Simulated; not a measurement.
# Relaxation around Fe on the B site in BN

Fe on the B site in BN, a crystal with space group F4̄3m: neutral, in a supercell of 64 atoms whose total spin moment was set to 5 μB. The atoms were relaxed with PBE.

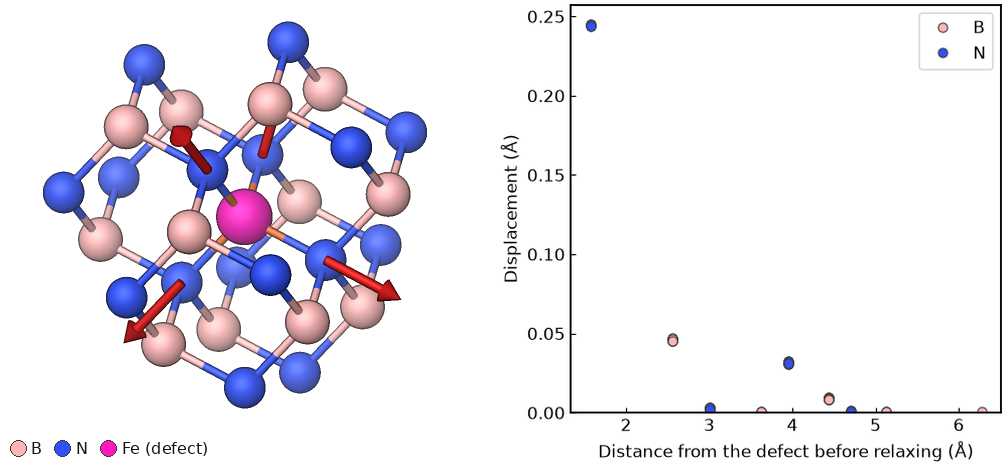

Left: the surroundings of the defect before relaxing, with arrows 6 times as long as the displacements. Right: how far each other atom moves.

The nearest neighbours of the Fe atom are four N. Their distance from it grows from 1.57 to 1.81 Å on average. The largest displacement of another atom is 0.25 Å; beyond 3.6 Å, half the shortest distance between a defect and its periodic image, no atom moves by more than 0.04 Å.

The run (relaxation of atoms, PBE, spin-polarised, FeB31N32, 64 atoms, k-mesh 1×1×1, cutoff 420 eV) took 49 s on 4 threads of Arm Neoverse N1, shared host.
